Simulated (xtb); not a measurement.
**GFN2-xTB run of C2H7AlOSe (SMILES C[Se]C[O][AlH2])**

Aim: a geometry optimisation of C2H7AlOSe. 

The calculation is run with xtb 6.7.1.

5 further runs of the same task are left out: 5 set aside as unsound or not needed.

### Step 1. The molecule

The species is C2H7AlOSe (12 atoms), meant as a singlet with charge 0. As SMILES, `C[Se]C[O][AlH2]`. Geometry: a GFN2-xTB relaxation, a rough one for these elements and not checked as a minimum. This is one conformer, not always the lowest. The run starts from this shape.

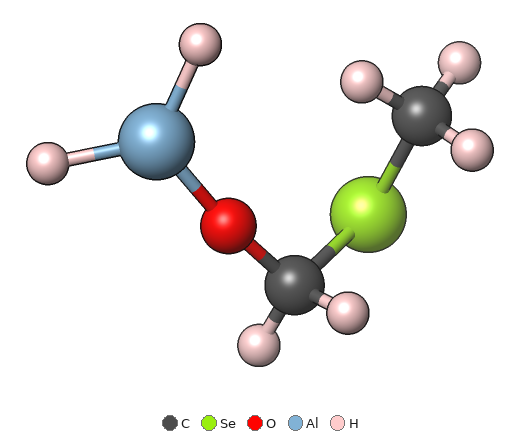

The structure, seen from a chosen angle (carbon dark grey, selenium green, oxygen red, aluminium light blue, hydrogen pink).

### Step 2. A geometry optimisation at GFN2-xTB

Input file coord:

```
$coord
     -1.424645628094      0.808065788151      3.265049900867  c
     -2.088714285549      3.080196891356      0.436753501924  se
      0.974361687118      2.183427358915     -1.516750879408  c
      1.040974533011     -0.347237175400     -2.078056230206  o
      0.743909586220     -3.419931854041     -2.480114360481  al
     -3.061753164380      0.851907434243      4.501818957651  h
      0.246250211300      1.449004197841      4.276204555632  h
     -1.145495284964     -1.093225460357      2.516321513029  h
      0.905084327390      3.339391726610     -3.230127762084  h
      2.602757585970      2.727044873186     -0.358046408833  h
      0.215466572730     -5.100597577500     -0.173930392511  h
      0.991784961987     -4.478046203003     -5.159122395580  h
$end
```

Command:

```bash
$ xtb coord --chrg 0 --opt vtight --gfn 2 | tee xtb.out
```

Log:

```text
* xtb version 6.7.1
[...]
          :  # basis functions                  39          :
[...]
          :  # electrons                        30          :
[...]
          :  Hamiltonian                  GFN2-xTB          :
[...]
          :  net charge                          0          :
          :  unpaired electrons                  0          :
[...]
   *** convergence criteria satisfied after 12 iterations ***
[...]
   *** GEOMETRY OPTIMIZATION CONVERGED AFTER 6 ITERATIONS ***
[...]
   *** convergence criteria satisfied after 3 iterations ***
[...]
         ::                     SUMMARY                     ::
         :::::::::::::::::::::::::::::::::::::::::::::::::::::
         :: total energy             -16.222893006497 Eh    ::
         :: gradient norm              0.000138850348 Eh/a0 ::
         :: HOMO-LUMO gap              3.712614200363 eV    ::
         ::.................................................::
         :: SCC energy               -16.356582895284 Eh    ::
         :: -> isotropic ES            0.045807590188 Eh    ::
         :: -> anisotropic ES          0.004383597731 Eh    ::
         :: -> anisotropic XC         -0.003548037550 Eh    ::
         :: -> dispersion             -0.007618667504 Eh    ::
         :: repulsion energy           0.133689888787 Eh    ::
         :: add. restraining           0.000000000000 Eh    ::
         :: total charge              -0.000000000000 e     ::
         :::::::::::::::::::::::::::::::::::::::::::::::::::::
[...]
        15        2.0000           -0.3660968              -9.9620 (HOMO)
        16                         -0.2296608              -6.2494 (LUMO)
[...]
     #   Z          covCN         q      C6AA      α(0)
     1   6 c        3.742    -0.070    21.921     6.680
     2  34 se       1.943    -0.189   242.155    27.115
     3   6 c        3.677     0.119    18.851     6.220
     4   8 o        1.599    -0.318    19.356     5.937
     5  13 al       2.517     0.404    94.499    19.957
     6   1 h        0.925     0.070     2.084     2.258
     7   1 h        0.925     0.063     2.161     2.299
     8   1 h        0.925     0.079     1.992     2.207
     9   1 h        0.924     0.054     2.270     2.356
    10   1 h        0.924     0.048     2.349     2.397
    11   1 h        0.884    -0.137     7.070     4.162
    12   1 h        0.885    -0.123     6.452     3.976
[...]
     #   Z sym  total        # sym  WBO       # sym  WBO       # sym  WBO
 ---------------------------------------------------------------------------
     1   6 c    3.981 --     2 se   1.057     7 h    0.971     6 h    0.967
                             8 h    0.950
     2  34 se   2.210 --     1 c    1.057     3 c    0.974
     3   6 c    3.942 --     4 o    1.007     2 se   0.974     9 h    0.959
                            10 h    0.959
     4   8 o    2.450 --     5 al   1.345     3 c    1.007
     5  13 al   3.258 --     4 o    1.345    12 h    0.900    11 h    0.898
     6   1 h    0.995 --     1 c    0.967
     7   1 h    0.996 --     1 c    0.971
     8   1 h    0.994 --     1 c    0.950
     9   1 h    0.997 --     3 c    0.959
    10   1 h    0.998 --     3 c    0.959
    11   1 h    0.981 --     5 al   0.898
[...]
molecular dipole:
                 x           y           z       tot (Debye)
 q only:        0.313      -0.035       0.413
   full:        0.723      -0.350       0.327       2.204
molecular quadrupole (traceless):
[...]
          | TOTAL ENERGY              -16.222893006497 Eh   |
          | GRADIENT NORM               0.000138850348 Eh/α |
          | HOMO-LUMO GAP               3.712614200363 eV   |
           -------------------------------------------------
[...]
```

Standard error:

```text
normal termination of xtb
```

Run time: 0.071 s. Hardware: 1 thread of Intel Xeon Platinum 8488C (Sapphire Rapids), shared host.

Step by step:

| step | energy from the first frame kept (eV) |
| --- | --- |
| 0 | 0.0000 |
| 1 | 0.0000 |
| 2 | 0.0000 |
| 3 | -0.0001 |
| 4 | -0.0001 |
| 5 | -0.0001 |

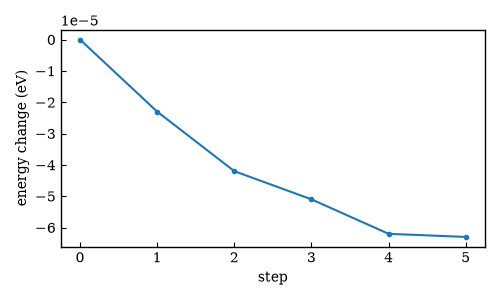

Energy along the run.

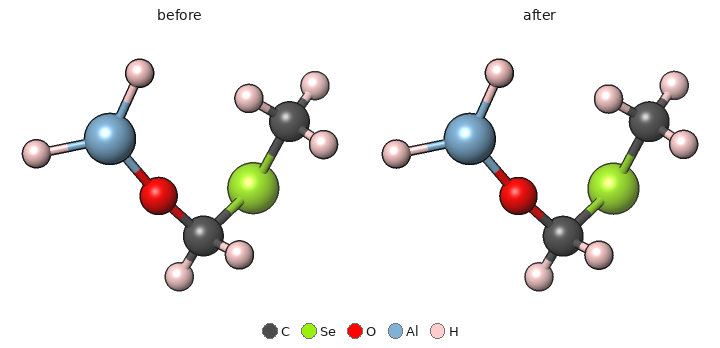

Before and after, at one scale.

After the run. Bond lengths: C1–Se2 1.952 Å, Se2–C3 1.980 Å, C3–O4 1.372 Å, O4–Al5 1.647 Å, C1–H6 1.086 Å, C1–H7 1.088 Å, C1–H8 1.091 Å, C3–H9 1.094 Å, C3–H10 1.096 Å, Al5–H11 1.535 Å, Al5–H12 1.529 Å. Some angles: C1–Se2–C3 96.1°, Se2–C3–O4 111.6°, C3–O4–Al5 171.7°, Se2–C1–H6 107.8°, Se2–C1–H7 109.4°, Se2–C1–H8 108.3°, Se2–C3–H9 105.6°, Se2–C3–H10 106.8°, O4–C3–H9 111.5°, O4–C3–H10 110.9°.

### Step 3. Outcome

At GFN2-xTB:

| quantity | value |
| --- | --- |
| total energy at the end | -16.22289 Eh |
| dipole moment | 2.20 D |
| HOMO energy | -9.96 eV |
| LUMO energy | -6.25 eV |
| HOMO–LUMO gap | 3.71 eV |
| dispersion energy | -20.00 kJ/mol |
| mean polarisability (D4 model) | 85.6 bohr³ |

**Reading.** At the final geometry: Bond lengths: C1–Se2 1.952 Å, Se2–C3 1.980 Å, C3–O4 1.372 Å, O4–Al5 1.647 Å, C1–H6 1.086 Å, C1–H7 1.088 Å, C1–H8 1.091 Å, C3–H9 1.094 Å, C3–H10 1.096 Å, Al5–H11 1.535 Å, Al5–H12 1.529 Å. Some angles: C1–Se2–C3 96.1°, Se2–C3–O4 111.6°, C3–O4–Al5 171.7°, Se2–C1–H6 107.8°, Se2–C1–H7 109.4°, Se2–C1–H8 108.3°, Se2–C3–H9 105.6°, Se2–C3–H10 106.8°, O4–C3–H9 111.5°, O4–C3–H10 110.9°. The optimisation took 6 steps and changed the energy by -0.000 eV.
